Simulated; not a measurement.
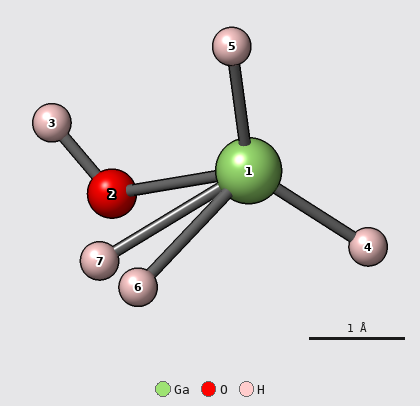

The structure as given in the input (ball-and-stick view, seen at a tilt; atoms are numbered from 1 in the order of the input). Sticks mark near contacts. Bond lengths as drawn: Ga–H 1.55 to 1.84 Å, Ga–O 1.95 Å and H–O 0.98 Å.

## Run report: GaH5O, molecular dynamics (part 1 of 4)

The run: molecular dynamics of GaH5O. Method and program: RKS LDA/def2-mTZVP.

It belongs to a series of runs on one base structure; here: dynamics from the highest image of the converged band. Figures and captions count atoms from 1; the log counts them from 0 in places.

### Log
```
Engine: dft, aarch64-unknown-linux-gnu
Functional definition: SPW92
  exchange = slater_x
  correlation = pw_c
747 factors; their error is unknown
mean field evaluation 1: about -54400.0056 eV, gradient 7.3e1 eV
mean field evaluation 2: about -54323.7909 eV, gradient 1.9e2 eV
mean field evaluation 4: about -54407.1319 eV, gradient 2.1e1 eV
mean field evaluation 8: about -54407.5932 eV, gradient 5.1e-2 eV
mean field evaluation 16: about -54407.5726 eV, gradient 2.7e-5 eV
mean field -54407.57257301 eV, -1999.4414132809 hartree, gradient 2.7e-5 eV, S^2 0.000000; 0 other end points of the search recorded, 0 dependent functions left out
the calculation of the forces begins
reference -54407.57260805 eV, -1999.4414145687 hartree; 22, 22 occupied and 53, 53 virtual orbitals, 747 factors
md step     0: t =     0.00 fs  T =   100.0 K  F+E_penalty+E_count = -54407.57257301 eV  E_kin = 0.064630 eV  conserved = -54407.50794301 eV  (25 SCF iters)
these checks for a lower state are left out or cut short: starts, cluster_reference, orbital_swaps, neighbouring_geometries, increment
747 factors; their error is unknown
mean field -54407.57045445 eV, -1999.4413354251 hartree, gradient 1.4e-5 eV, S^2 0.000000; 0 other end points of the search recorded, 0 dependent functions left out
the calculation of the forces begins
reference -54407.57048956 eV, -1999.4413367156 hartree; 22, 22 occupied and 53, 53 virtual orbitals, 747 factors
md step     1: t =     0.50 fs  T =    96.8 K  F+E_penalty+E_count = -54407.57045445 eV  E_kin = 0.062570 eV  conserved = -54407.50788457 eV  (28 SCF iters)
[... from here on the SCF iterations and repeated set-up lines of each step are left out, up to the last step ...]
md step     2: t =     1.00 fs  T =    88.1 K  F+E_penalty+E_count = -54407.56466127 eV  E_kin = 0.056910 eV  conserved = -54407.50775148 eV  (28 SCF iters)
md step     3: t =     1.50 fs  T =    76.8 K  F+E_penalty+E_count = -54407.55725226 eV  E_kin = 0.049649 eV  conserved = -54407.50760290 eV  (28 SCF iters)
md step     4: t =     2.00 fs  T =    66.6 K  F+E_penalty+E_count = -54407.55055613 eV  E_kin = 0.043064 eV  conserved = -54407.50749227 eV  (28 SCF iters)
md step     5: t =     2.50 fs  T =    60.1 K  F+E_penalty+E_count = -54407.54631904 eV  E_kin = 0.038866 eV  conserved = -54407.50745341 eV  (28 SCF iters)
md step     6: t =     3.00 fs  T =    58.3 K  F+E_penalty+E_count = -54407.54515533 eV  E_kin = 0.037660 eV  conserved = -54407.50749573 eV  (28 SCF iters)
md step     7: t =     3.50 fs  T =    60.0 K  F+E_penalty+E_count = -54407.54639554 eV  E_kin = 0.038792 eV  conserved = -54407.50760315 eV  (28 SCF iters)
md step     8: t =     4.00 fs  T =    62.8 K  F+E_penalty+E_count = -54407.54835430 eV  E_kin = 0.040619 eV  conserved = -54407.50773500 eV  (28 SCF iters)
md step     9: t =     4.50 fs  T =    63.7 K  F+E_penalty+E_count = -54407.54899034 eV  E_kin = 0.041157 eV  conserved = -54407.50783320 eV  (28 SCF iters)
md step    10: t =     5.00 fs  T =    60.3 K  F+E_penalty+E_count = -54407.54682357 eV  E_kin = 0.038982 eV  conserved = -54407.50784200 eV  (28 SCF iters)
md step    11: t =     5.50 fs  T =    52.7 K  F+E_penalty+E_count = -54407.54178415 eV  E_kin = 0.034044 eV  conserved = -54407.50773966 eV  (28 SCF iters)
md step    12: t =     6.00 fs  T =    43.2 K  F+E_penalty+E_count = -54407.53550455 eV  E_kin = 0.027938 eV  conserved = -54407.50756676 eV  (28 SCF iters)
md step    13: t =     6.50 fs  T =    36.0 K  F+E_penalty+E_count = -54407.53066146 eV  E_kin = 0.023243 eV  conserved = -54407.50741869 eV  (28 SCF iters)
md step    14: t =     7.00 fs  T =    34.2 K  F+E_penalty+E_count = -54407.52951740 eV  E_kin = 0.022128 eV  conserved = -54407.50738931 eV  (28 SCF iters)
md step    15: t =     7.50 fs  T =    38.7 K  F+E_penalty+E_count = -54407.53251480 eV  E_kin = 0.025013 eV  conserved = -54407.50750141 eV  (28 SCF iters)
md step    16: t =     8.00 fs  T =    46.8 K  F+E_penalty+E_count = -54407.53793661 eV  E_kin = 0.030249 eV  conserved = -54407.50768782 eV  (28 SCF iters)
md step    17: t =     8.50 fs  T =    54.3 K  F+E_penalty+E_count = -54407.54290638 eV  E_kin = 0.035064 eV  conserved = -54407.50784234 eV  (26 SCF iters)
md step    18: t =     9.00 fs  T =    57.4 K  F+E_penalty+E_count = -54407.54499206 eV  E_kin = 0.037101 eV  conserved = -54407.50789085 eV  (28 SCF iters)
md step    19: t =     9.50 fs  T =    55.0 K  F+E_penalty+E_count = -54407.54336255 eV  E_kin = 0.035538 eV  conserved = -54407.50782487 eV  (28 SCF iters)
md step    20: t =    10.00 fs  T =    48.4 K  F+E_penalty+E_count = -54407.53896496 eV  E_kin = 0.031277 eV  conserved = -54407.50768771 eV  (28 SCF iters)
md step    21: t =    10.50 fs  T =    40.8 K  F+E_penalty+E_count = -54407.53388835 eV  E_kin = 0.026347 eV  conserved = -54407.50754124 eV  (28 SCF iters)
md step    22: t =    11.00 fs  T =    35.5 K  F+E_penalty+E_count = -54407.53040503 eV  E_kin = 0.022966 eV  conserved = -54407.50743885 eV  (28 SCF iters)
md step    23: t =    11.50 fs  T =    35.1 K  F+E_penalty+E_count = -54407.53011785 eV  E_kin = 0.022706 eV  conserved = -54407.50741216 eV  (28 SCF iters)
md step    24: t =    12.00 fs  T =    40.2 K  F+E_penalty+E_count = -54407.53344556 eV  E_kin = 0.025979 eV  conserved = -54407.50746702 eV  (28 SCF iters)
md step    25: t =    12.50 fs  T =    49.4 K  F+E_penalty+E_count = -54407.53952816 eV  E_kin = 0.031945 eV  conserved = -54407.50758298 eV  (27 SCF iters)
md step    26: t =    13.00 fs  T =    60.1 K  F+E_penalty+E_count = -54407.54656306 eV  E_kin = 0.038848 eV  conserved = -54407.50771535 eV  (28 SCF iters)
md step    27: t =    13.50 fs  T =    69.2 K  F+E_penalty+E_count = -54407.55252530 eV  E_kin = 0.044721 eV  conserved = -54407.50780461 eV  (28 SCF iters)
md step    28: t =    14.00 fs  T =    74.7 K  F+E_penalty+E_count = -54407.55610321 eV  E_kin = 0.048305 eV  conserved = -54407.50779831 eV  (28 SCF iters)
md step    29: t =    14.50 fs  T =    77.1 K  F+E_penalty+E_count = -54407.55748820 eV  E_kin = 0.049804 eV  conserved = -54407.50768409 eV  (28 SCF iters)
md step    30: t =    15.00 fs  T =    78.9 K  F+E_penalty+E_count = -54407.55851849 eV  E_kin = 0.051004 eV  conserved = -54407.50751408 eV  (28 SCF iters)
md step    31: t =    15.50 fs  T =    84.3 K  F+E_penalty+E_count = -54407.56184887 eV  E_kin = 0.054461 eV  conserved = -54407.50738834 eV  (27 SCF iters)
md step    32: t =    16.00 fs  T =    96.0 K  F+E_penalty+E_count = -54407.56943009 eV  E_kin = 0.062038 eV  conserved = -54407.50739168 eV  (28 SCF iters)
md step    33: t =    16.50 fs  T =   114.1 K  F+E_penalty+E_count = -54407.58124569 eV  E_kin = 0.073717 eV  conserved = -54407.50752827 eV  (28 SCF iters)
md step    34: t =    17.00 fs  T =   135.4 K  F+E_penalty+E_count = -54407.59525465 eV  E_kin = 0.087539 eV  conserved = -54407.50771599 eV  (27 SCF iters)
md step    35: t =    17.50 fs  T =   155.9 K  F+E_penalty+E_count = -54407.60861638 eV  E_kin = 0.100769 eV  conserved = -54407.50784749 eV  (27 SCF iters)
md step    36: t =    18.00 fs  T =   172.5 K  F+E_penalty+E_count = -54407.61931436 eV  E_kin = 0.111455 eV  conserved = -54407.50785969 eV  (26 SCF iters)
md step    37: t =    18.50 fs  T =   184.7 K  F+E_penalty+E_count = -54407.62714264 eV  E_kin = 0.119383 eV  conserved = -54407.50775951 eV  (27 SCF iters)
md step    38: t =    19.00 fs  T =   195.0 K  F+E_penalty+E_count = -54407.63363792 eV  E_kin = 0.126034 eV  conserved = -54407.50760392 eV  (27 SCF iters)
md step    39: t =    19.50 fs  T =   207.0 K  F+E_penalty+E_count = -54407.64122433 eV  E_kin = 0.133762 eV  conserved = -54407.50746279 eV  (27 SCF iters)
md step    40: t =    20.00 fs  T =   223.9 K  F+E_penalty+E_count = -54407.65212063 eV  E_kin = 0.144729 eV  conserved = -54407.50739119 eV  (27 SCF iters)
md step    41: t =    20.50 fs  T =   247.6 K  F+E_penalty+E_count = -54407.66746525 eV  E_kin = 0.160051 eV  conserved = -54407.50741399 eV  (27 SCF iters)
md step    42: t =    21.00 fs  T =   277.6 K  F+E_penalty+E_count = -54407.68690827 eV  E_kin = 0.179385 eV  conserved = -54407.50752357 eV  (27 SCF iters)
md step    43: t =    21.50 fs  T =   311.1 K  F+E_penalty+E_count = -54407.70872866 eV  E_kin = 0.201045 eV  conserved = -54407.50768334 eV  (27 SCF iters)
md step    44: t =    22.00 fs  T =   344.4 K  F+E_penalty+E_count = -54407.73042202 eV  E_kin = 0.222586 eV  conserved = -54407.50783584 eV  (27 SCF iters)
md step    45: t =    22.50 fs  T =   374.0 K  F+E_penalty+E_count = -54407.74961783 eV  E_kin = 0.241700 eV  conserved = -54407.50791761 eV  (27 SCF iters)
md step    46: t =    23.00 fs  T =   397.9 K  F+E_penalty+E_count = -54407.76507712 eV  E_kin = 0.257194 eV  conserved = -54407.50788283 eV  (27 SCF iters)
md step    47: t =    23.50 fs  T =   417.2 K  F+E_penalty+E_count = -54407.77738259 eV  E_kin = 0.269649 eV  conserved = -54407.50773359 eV  (27 SCF iters)
md step    48: t =    24.00 fs  T =   435.3 K  F+E_penalty+E_count = -54407.78886765 eV  E_kin = 0.281331 eV  conserved = -54407.50753690 eV  (27 SCF iters)
md step    49: t =    24.50 fs  T =   456.7 K  F+E_penalty+E_count = -54407.80256477 eV  E_kin = 0.295164 eV  conserved = -54407.50740117 eV  (27 SCF iters)
md step    50: t =    25.00 fs  T =   484.5 K  F+E_penalty+E_count = -54407.82055798 eV  E_kin = 0.313146 eV  conserved = -54407.50741202 eV  (27 SCF iters)
md step    51: t =    25.50 fs  T =   518.5 K  F+E_penalty+E_count = -54407.84270417 eV  E_kin = 0.335133 eV  conserved = -54407.50757108 eV  (27 SCF iters)
md step    52: t =    26.00 fs  T =   555.2 K  F+E_penalty+E_count = -54407.86660947 eV  E_kin = 0.358815 eV  conserved = -54407.50779429 eV  (27 SCF iters)
md step    53: t =    26.50 fs  T =   589.4 K  F+E_penalty+E_count = -54407.88889506 eV  E_kin = 0.380927 eV  conserved = -54407.50796822 eV  (27 SCF iters)
md step    54: t =    27.00 fs  T =   617.2 K  F+E_penalty+E_count = -54407.90692394 eV  E_kin = 0.398909 eV  conserved = -54407.50801527 eV  (27 SCF iters)
md step    55: t =    27.50 fs  T =   637.6 K  F+E_penalty+E_count = -54407.92001065 eV  E_kin = 0.412087 eV  conserved = -54407.50792349 eV  (27 SCF iters)
md step    56: t =    28.00 fs  T =   652.8 K  F+E_penalty+E_count = -54407.92962570 eV  E_kin = 0.421885 eV  conserved = -54407.50774088 eV  (26 SCF iters)
md step    57: t =    28.50 fs  T =   667.0 K  F+E_penalty+E_count = -54407.93865079 eV  E_kin = 0.431099 eV  conserved = -54407.50755157 eV  (27 SCF iters)
md step    58: t =    29.00 fs  T =   684.8 K  F+E_penalty+E_count = -54407.95005768 eV  E_kin = 0.442615 eV  conserved = -54407.50744263 eV  (27 SCF iters)
md step    59: t =    29.50 fs  T =   708.8 K  F+E_penalty+E_count = -54407.96554892 eV  E_kin = 0.458082 eV  conserved = -54407.50746648 eV  (27 SCF iters)
md step    60: t =    30.00 fs  T =   738.3 K  F+E_penalty+E_count = -54407.98474937 eV  E_kin = 0.477134 eV  conserved = -54407.50761510 eV  (27 SCF iters)
md step    61: t =    30.50 fs  T =   769.8 K  F+E_penalty+E_count = -54408.00533605 eV  E_kin = 0.497512 eV  conserved = -54407.50782427 eV  (28 SCF iters)
md step    62: t =    31.00 fs  T =   798.5 K  F+E_penalty+E_count = -54408.02404367 eV  E_kin = 0.516039 eV  conserved = -54407.50800421 eV  (27 SCF iters)
md step    63: t =    31.50 fs  T =   820.1 K  F+E_penalty+E_count = -54408.03807674 eV  E_kin = 0.530000 eV  conserved = -54407.50807665 eV  (26 SCF iters)
md step    64: t =    32.00 fs  T =   833.0 K  F+E_penalty+E_count = -54408.04634009 eV  E_kin = 0.538336 eV  conserved = -54407.50800424 eV  (26 SCF iters)
md step    65: t =    32.50 fs  T =   838.9 K  F+E_penalty+E_count = -54408.05000268 eV  E_kin = 0.542190 eV  conserved = -54407.50781220 eV  (27 SCF iters)
md step    66: t =    33.00 fs  T =   842.5 K  F+E_penalty+E_count = -54408.05207625 eV  E_kin = 0.544487 eV  conserved = -54407.50758922 eV  (26 SCF iters)
md step    67: t =    33.50 fs  T =   848.8 K  F+E_penalty+E_count = -54408.05601049 eV  E_kin = 0.548555 eV  conserved = -54407.50745592 eV  (26 SCF iters)
md step    68: t =    34.00 fs  T =   860.8 K  F+E_penalty+E_count = -54408.06384386 eV  E_kin = 0.556347 eV  conserved = -54407.50749658 eV  (26 SCF iters)
md step    69: t =    34.50 fs  T =   877.7 K  F+E_penalty+E_count = -54408.07494545 eV  E_kin = 0.567248 eV  conserved = -54407.50769766 eV  (26 SCF iters)
md step    70: t =    35.00 fs  T =   894.8 K  F+E_penalty+E_count = -54408.08623272 eV  E_kin = 0.578282 eV  conserved = -54407.50795115 eV  (26 SCF iters)
md step    71: t =    35.50 fs  T =   906.2 K  F+E_penalty+E_count = -54408.09382173 eV  E_kin = 0.585702 eV  conserved = -54407.50812011 eV  (26 SCF iters)
md step    72: t =    36.00 fs  T =   908.2 K  F+E_penalty+E_count = -54408.09511800 eV  E_kin = 0.586999 eV  conserved = -54407.50811949 eV  (27 SCF iters)
md step    73: t =    36.50 fs  T =   900.8 K  F+E_penalty+E_count = -54408.09012894 eV  E_kin = 0.582170 eV  conserved = -54407.50795883 eV  (27 SCF iters)
md step    74: t =    37.00 fs  T =   887.5 K  F+E_penalty+E_count = -54408.08133022 eV  E_kin = 0.573600 eV  conserved = -54407.50773043 eV  (27 SCF iters)
md step    75: t =    37.50 fs  T =   873.7 K  F+E_penalty+E_count = -54408.07225581 eV  E_kin = 0.564702 eV  conserved = -54407.50755402 eV  (27 SCF iters)
md step    76: t =    38.00 fs  T =   863.6 K  F+E_penalty+E_count = -54408.06566092 eV  E_kin = 0.558153 eV  conserved = -54407.50750817 eV  (26 SCF iters)
md step    77: t =    38.50 fs  T =   858.3 K  F+E_penalty+E_count = -54408.06229762 eV  E_kin = 0.554704 eV  conserved = -54407.50759340 eV  (27 SCF iters)
md step    78: t =    39.00 fs  T =   855.8 K  F+E_penalty+E_count = -54408.06086780 eV  E_kin = 0.553118 eV  conserved = -54407.50774994 eV  (27 SCF iters)
md step    79: t =    39.50 fs  T =   852.6 K  F+E_penalty+E_count = -54408.05892071 eV  E_kin = 0.551018 eV  conserved = -54407.50790312 eV  (27 SCF iters)
md step    80: t =    40.00 fs  T =   844.9 K  F+E_penalty+E_count = -54408.05402623 eV  E_kin = 0.546031 eV  conserved = -54407.50799536 eV  (26 SCF iters)
md step    81: t =    40.50 fs  T =   830.5 K  F+E_penalty+E_count = -54408.04471567 eV  E_kin = 0.536723 eV  conserved = -54407.50799271 eV  (26 SCF iters)
md step    82: t =    41.00 fs  T =   809.5 K  F+E_penalty+E_count = -54408.03103526 eV  E_kin = 0.523148 eV  conserved = -54407.50788690 eV  (26 SCF iters)
md step    83: t =    41.50 fs  T =   784.4 K  F+E_penalty+E_count = -54408.01465257 eV  E_kin = 0.506945 eV  conserved = -54407.50770724 eV  (26 SCF iters)
md step    84: t =    42.00 fs  T =   759.4 K  F+E_penalty+E_count = -54407.99834817 eV  E_kin = 0.490818 eV  conserved = -54407.50753026 eV  (26 SCF iters)
md step    85: t =    42.50 fs  T =   738.6 K  F+E_penalty+E_count = -54407.98481196 eV  E_kin = 0.477359 eV  conserved = -54407.50745309 eV  (26 SCF iters)
md step    86: t =    43.00 fs  T =   723.6 K  F+E_penalty+E_count = -54407.97518567 eV  E_kin = 0.467658 eV  conserved = -54407.50752794 eV  (26 SCF iters)
md step    87: t =    43.50 fs  T =   712.7 K  F+E_penalty+E_count = -54407.96832236 eV  E_kin = 0.460614 eV  conserved = -54407.50770816 eV  (25 SCF iters)
md step    88: t =    44.00 fs  T =   701.9 K  F+E_penalty+E_count = -54407.96151329 eV  E_kin = 0.453643 eV  conserved = -54407.50786986 eV  (26 SCF iters)
md step    89: t =    44.50 fs  T =   687.7 K  F+E_penalty+E_count = -54407.95233891 eV  E_kin = 0.444436 eV  conserved = -54407.50790268 eV  (27 SCF iters)
md step    90: t =    45.00 fs  T =   669.2 K  F+E_penalty+E_count = -54407.94031267 eV  E_kin = 0.432522 eV  conserved = -54407.50779050 eV  (27 SCF iters)
md step    91: t =    45.50 fs  T =   649.1 K  F+E_penalty+E_count = -54407.92713065 eV  E_kin = 0.419517 eV  conserved = -54407.50761376 eV  (28 SCF iters)
md step    92: t =    46.00 fs  T =   631.3 K  F+E_penalty+E_count = -54407.91549273 eV  E_kin = 0.408016 eV  conserved = -54407.50747636 eV  (28 SCF iters)
md step    93: t =    46.50 fs  T =   619.1 K  F+E_penalty+E_count = -54407.90754435 eV  E_kin = 0.400113 eV  conserved = -54407.50743120 eV  (27 SCF iters)
md step    94: t =    47.00 fs  T =   613.6 K  F+E_penalty+E_count = -54407.90403605 eV  E_kin = 0.396570 eV  conserved = -54407.50746616 eV  (27 SCF iters)
md step    95: t =    47.50 fs  T =   614.1 K  F+E_penalty+E_count = -54407.90445185 eV  E_kin = 0.396910 eV  conserved = -54407.50754185 eV  (27 SCF iters)
md step    96: t =    48.00 fs  T =   618.8 K  F+E_penalty+E_count = -54407.90758981 eV  E_kin = 0.399961 eV  conserved = -54407.50762862 eV  (26 SCF iters)
md step    97: t =    48.50 fs  T =   625.6 K  F+E_penalty+E_count = -54407.91204957 eV  E_kin = 0.404339 eV  conserved = -54407.50771066 eV  (28 SCF iters)
md step    98: t =    49.00 fs  T =   632.5 K  F+E_penalty+E_count = -54407.91653162 eV  E_kin = 0.408762 eV  conserved = -54407.50776986 eV  (27 SCF iters)
md step    99: t =    49.50 fs  T =   638.0 K  F+E_penalty+E_count = -54407.92014971 eV  E_kin = 0.412371 eV  conserved = -54407.50777875 eV  (27 SCF iters)
md step   100: t =    50.00 fs  T =   642.3 K  F+E_penalty+E_count = -54407.92283512 eV  E_kin = 0.415115 eV  conserved = -54407.50771972 eV  (27 SCF iters)
md step   101: t =    50.50 fs  T =   646.7 K  F+E_penalty+E_count = -54407.92555824 eV  E_kin = 0.417944 eV  conserved = -54407.50761425 eV  (27 SCF iters)
md step   102: t =    51.00 fs  T =   653.6 K  F+E_penalty+E_count = -54407.92995173 eV  E_kin = 0.422422 eV  conserved = -54407.50752987 eV  (27 SCF iters)
md step   103: t =    51.50 fs  T =   664.9 K  F+E_penalty+E_count = -54407.93728510 eV  E_kin = 0.429749 eV  conserved = -54407.50753602 eV  (27 SCF iters)
md step   104: t =    52.00 fs  T =   680.5 K  F+E_penalty+E_count = -54407.94745302 eV  E_kin = 0.439813 eV  conserved = -54407.50763966 eV  (27 SCF iters)
md step   105: t =    52.50 fs  T =   698.0 K  F+E_penalty+E_count = -54407.95888860 eV  E_kin = 0.451117 eV  conserved = -54407.50777206 eV  (27 SCF iters)
md step   106: t =    53.00 fs  T =   714.4 K  F+E_penalty+E_count = -54407.96956723 eV  E_kin = 0.461716 eV  conserved = -54407.50785169 eV  (27 SCF iters)
md step   107: t =    53.50 fs  T =   727.8 K  F+E_penalty+E_count = -54407.97820482 eV  E_kin = 0.470350 eV  conserved = -54407.50785446 eV  (26 SCF iters)
md step   108: t =    54.00 fs  T =   737.8 K  F+E_penalty+E_count = -54407.98465202 eV  E_kin = 0.476837 eV  conserved = -54407.50781456 eV  (27 SCF iters)
md step   109: t =    54.50 fs  T =   745.3 K  F+E_penalty+E_count = -54407.98944377 eV  E_kin = 0.481673 eV  conserved = -54407.50777059 eV  (27 SCF iters)
md step   110: t =    55.00 fs  T =   751.2 K  F+E_penalty+E_count = -54407.99324285 eV  E_kin = 0.485512 eV  conserved = -54407.50773091 eV  (28 SCF iters)
md step   111: t =    55.50 fs  T =   756.6 K  F+E_penalty+E_count = -54407.99668115 eV  E_kin = 0.488993 eV  conserved = -54407.50768850 eV  (28 SCF iters)
md step   112: t =    56.00 fs  T =   762.4 K  F+E_penalty+E_count = -54408.00041914 eV  E_kin = 0.492769 eV  conserved = -54407.50764993 eV  (28 SCF iters)
md step   113: t =    56.50 fs  T =   769.6 K  F+E_penalty+E_count = -54408.00502642 eV  E_kin = 0.497387 eV  conserved = -54407.50763951 eV  (27 SCF iters)
```

The LDA/def2-mTZVP dynamics run behind this (7 atoms in its input) took 3.4 min (wall time) on one thread of Arm Neoverse V1, with a peak memory of 0.14 GiB. Launch command: `dft run input.yaml --threads 1 --pin off --max-ram 2048MiB --backend cpu --events-out ev --progress --plain --runs-dir out`. The host was shared with other jobs. The program was a development build.
